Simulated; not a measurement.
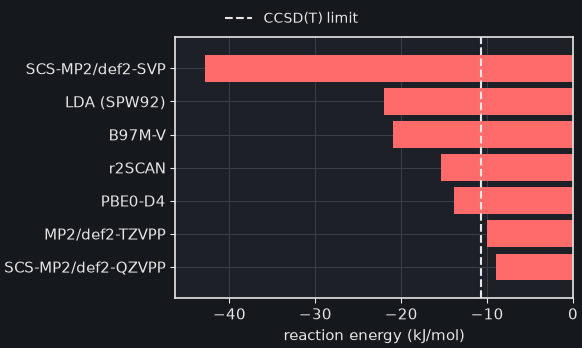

Electronic reaction energy of C₂H₄FI (CC(F)I) + CH₃FO (OCF) → C₃H₆F₂O (CC(F)OCF) + HI (I) (SMILES in brackets) at several levels (functionals in def2-TZVPP unless a basis is named), isolated molecules at PBE0-D4 triple-zeta geometries, minima by their frequencies, no zero-point or thermal terms. The line is frozen-core CCSD(T) at the basis limit (MP2 extrapolated from triple and quadruple zeta, plus CCSD(T) less MP2 in a smaller set). No dispersion term is added to r2SCAN. The distance of SCS-MP2/def2-SVP, MP2/def2-TZVPP and SCS-MP2/def2-QZVPP to the limit includes basis error. Core potentials past Kr. The limit lies 8.9 kJ/mol from CCSD(T)/def2-TZVPP, so the line itself is uncertain by a part of that.

Q: What do zero-point energy and temperature add?

A: Zero-point change −9.1 kJ/mol; at 298.15 K and 1 bar the CCSD(T) limit plus thermal terms gives an enthalpy of reaction of −18.2 and a free energy of −11.1 kJ/mol (harmonic PBE0-D4 modes, ideal gas).

Q: Give the values.

A:
| level | kJ/mol | less CCSD(T) limit |
| --- | --- | --- |
| SCS-MP2/def2-SVP | −42.9 | −32.2 |
| LDA (SPW92) | −22.0 | −11.4 |
| B97M-V | −21.0 | −10.3 |
| r2SCAN | −15.4 | −4.7 |
| PBE0-D4 | −13.9 | −3.2 |
| MP2/def2-TZVPP | −10.0 | 0.7 |
| SCS-MP2/def2-QZVPP | −9.0 | 1.7 |
| CCSD(T) limit | −10.7 | 0.0 |

Caveats: outer-core shells are correlated without core-valence functions, which makes the correlated values less sure; spin-orbit coupling is left out, and with I it can shift these values; one conformer of each flexible molecule.
